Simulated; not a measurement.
MgPt₂Se₃

Input

```
crystal:
  lattice:
    - [2.8198292792, -4.7499711617, 0.0]
    - [2.8198292792, 4.7499711617, 0.0]
    - [0.0, 0.0, 4.5386811149]
  atoms:
    - { symbol: Mg, position: [0.0, 0.0, 0.0] }
    - { symbol: Pt, position: [0.5, 0.0, 0.5] }
    - { symbol: Pt, position: [0.0, 0.5, 0.5] }
    - { symbol: Se, position: [0.7426461465, 0.2573538535, 0.0] }
    - { symbol: Se, position: [0.2573538535, 0.7426461465, 0.0] }
    - { symbol: Se, position: [0.5, 0.5, 0.5] }
kpoints:
  mp_grid: { grid: [6, 6, 6] }
hamiltonian:
  xc: r2scan
  dispersion: rvv10
scf:
  occupations: { method: fermi_dirac, width: 0.03 }
relax:
  f_tol: 0.01
  cell: {}
  max_steps: 120
output:
  write_density: true
  write_potential: true
  elf: true
  volumetric_format: npy
```

Launched as:

```sh
dft run input.yaml --threads 2 --pin off --max-ram 20275MiB --backend cpu --events-out ev --progress --plain --runs-dir out
```

Below, planes, directions and counts refer to the conventional cell (a = 5.60 Å, b = 9.90 Å, c = 4.51 Å, α = 90.00°, β = 90.00°, γ = 90.00°).

The fields are those of the relaxed geometry.

Space group Cmmm; a cell that goes back to a database of computed crystals (as listed there, or changed since), not necessarily the ambient phase; started from the LaAl2Cu3-65 prototype, which need not be the ambient phase.

These are results of an electronic-structure code, DFT, r2SCAN+rVV10, plane waves, PAW, not measurements.

In a PAW calculation such maps are meaningful between the atoms, not at the nuclei.

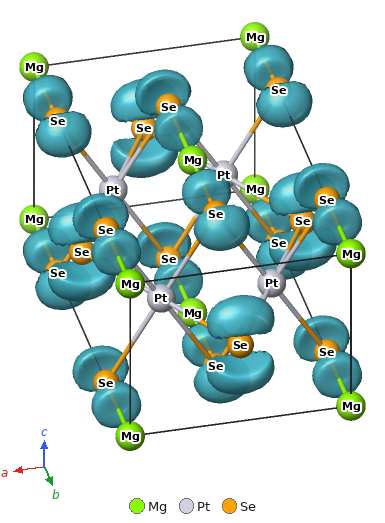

Figure 1. Isosurface of the electron localisation function at 0.8 (cyan), seen at an oblique angle. Only the valence region is drawn (cores and ρ < 0.01 e/Å³ removed). Sticks mark near contacts.

Describe the localisation domains.

Answer. The ELF exceeds this value in four lobes of the valence shell of Se pointing towards Mg and eight lobes on Se, pointing away from the bonds (lone pairs), counted in one cell of 12 atoms. Regions shared between cells count once.


Mg–Se (2.44 Å): the ELF peaks at about 0.90 in the valence shell of Se, 1.1 Å from its nucleus, and falls to about 0.10 next to Mg: a closed-shell, largely ionic contact. Pt–Se (2.65 Å): the ELF is about 0.35 at the midpoint.

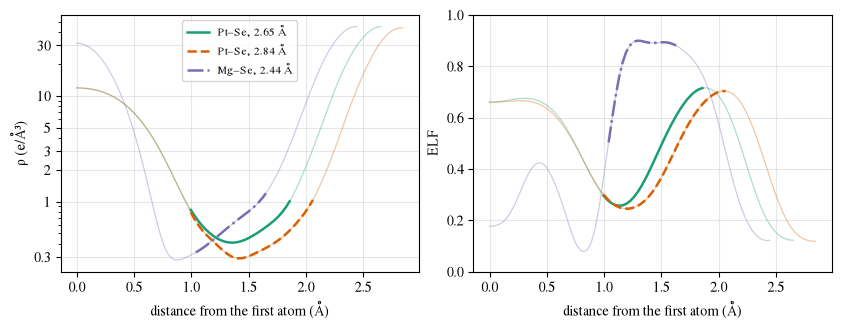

Figure 2. Valence pseudo-density and ELF along straight lines between neighbouring atoms. Thin, pale parts lie inside the atomic spheres.

Compare the contacts.

Answer. Pt–Se (2.65 Å): the density is about 0.41 e/Å³ at the midpoint; the ELF is about 0.35 at the midpoint.
Pt–Se (2.84 Å): ρ is about 0.29 e/Å³ halfway; the ELF is about 0.30 at the midpoint.
Mg–Se (2.44 Å): the density is about 0.46 e/Å³ at the midpoint; the ELF peaks at about 0.90 in the valence shell of Se, 1.1 Å from its nucleus, and falls to about 0.10 next to Mg: a largely ionic contact.

Run time: the r2SCAN+rVV10 relaxation behind this (6 atoms in its input) took 90 s of wall time on 2 threads of AMD EPYC 7R13 (Zen 3), with a peak memory of 1.3 GiB. The host was shared with other jobs. The program was a development build.
